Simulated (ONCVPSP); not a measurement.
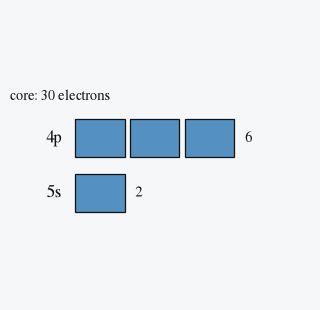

*The valence shells of the reference configuration: a box for each of the 2l + 1 orbitals, shaded by the share of the shell that is filled, with the electron count at the right.*

Pseudopotential generation, with input and output: Sr

Strontium (Sr, Z = 38), core [Ar] 3d10 4s2, reference valence 4p6 5s2, valence charge 8. Level asked for: ONCV potential, PBE, scalar-relativistic, made with ONCVPSP 4.0.1.

### Input file
```
# ATOM AND REFERENCE CONFIGURATION
# atsym  z   nc   nv     iexc    psfile
  Sr 38.00    7    2        4      upf
#
#   n    l    f
    1    0    2.00
    2    0    2.00
    2    1    6.00
    3    0    2.00
    3    1    6.00
    3    2   10.00
    4    0    2.00
    4    1    6.00
    5    0    2.00
#
# PSEUDOPOTENTIAL AND OPTIMIZATION
# lmax
    2
#
#   l,   rc,      ep,       ncon, nbas, qcut
    0    3.25    0.00    3    6    2.30
    1    2.05    0.00    5    8    6.00
    2    2.80    0.07    4    9    3.60
#
# LOCAL POTENTIAL
# lloc, lpopt,  rc(5),   dvloc0
    4    5    1.60    0.00
#
# VANDERBILT-KLEINMAN-BYLANDER PROJECTORs
# l, nproj, debl
    0    2    1.30
    1    3    3.30
    2    1    1.80
#
# MODEL CORE CHARGE
# icmod, fcfact, rcfact
    1    0.25    0.00
#
# LOG DERIVATIVE ANALYSIS
# epsh1, epsh2, depsh
   -2.00    5.00    0.02
#
# OUTPUT GRID
# rlmax, drl
    6.00    0.01
#
# TEST CONFIGURATIONS
# ncnf
    4
# nvcnf
#   n    l    f
    2
    4    1    6.00
    5    0    1.00
#
    2
    4    1    6.00
    5    0    0.00
#
    2
    4    1    6.00
    5    0    1.50
#
    3
    4    1    6.00
    5    0    0.00
    5    1    2.00
#
```

Command:
```bash
oncvpsp.x < Sr.dat > Sr.out
```

### The program's output (extracts)
```
ONCVPSP  (Optimized Norm-Conservinng Vanderbilt PSeudopotential)
scalar-relativistic version 4.0.1

#   n    l    f        energy (Ha)
    1    0    2.00    -5.8568928E+02
    2    0    2.00    -7.9306058E+01
    2    1    6.00    -7.0466507E+01
    3    0    2.00    -1.2266173E+01
    3    1    6.00    -9.4134686E+00
    3    2   10.00    -4.7044724E+00
    4    0    2.00    -1.5030625E+00
    4    1    6.00    -8.3869822E-01
    5    0    2.00    -1.2958662E-01

Reference configufation results
  iterations    20
  all-electron total energy (Ha)   -3.17949285D+03

Begin loop to  construct optimized pseudo wave functions
and semi-local pseudopoentials for all angular momenta

   Wellstate for l =  0  n =  7
     eigenvalue =   1.1704
     asymptotic potential =   1.6704
     half-point radius =  6.1198

Calculating optimized projector #   1

 for l=   0

    Fraction of norm inside rc  0.249626
    Optimizing pswf for qcut=   2.30 a_B^-1,  ecut=   2.65 Ha
    Residual kinetic energy error=  1.16D-05 Ha
 ERROR pspot:  first pseudo wave function has node,          program will stop
 ERROR pspot: try changing psp parameters for this l
```

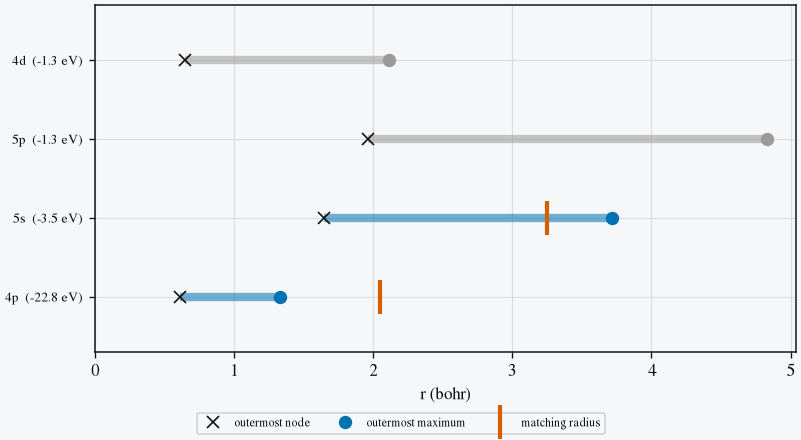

*Outer shells of the all-electron reference atom: each bar runs from the outermost node (or the nucleus) to the outermost maximum of u(r); the tick is the radius chosen for the pseudo-wave. Shells without a tick have no pseudo-wave of their own. Levels, nodes and maxima are from ld1.x, scalar-relativistic.*

- Radii against the shells: 4p: 2.05 bohr, outside the maximum; 5s: 3.25 bohr, between node and maximum.

### Outcome

- outcome: ended with an error
- hardware: 1 CPU thread, shared host
- wall time: 0.55 s

### What went wrong

The generator stopped with the message “ERROR pspot: first pseudo wave function has node, program will stop”. In words: the optimised pseudo-wave of the first projector has a node, so the radial equation cannot be inverted for a potential. It was at work on the s channel when it stopped.
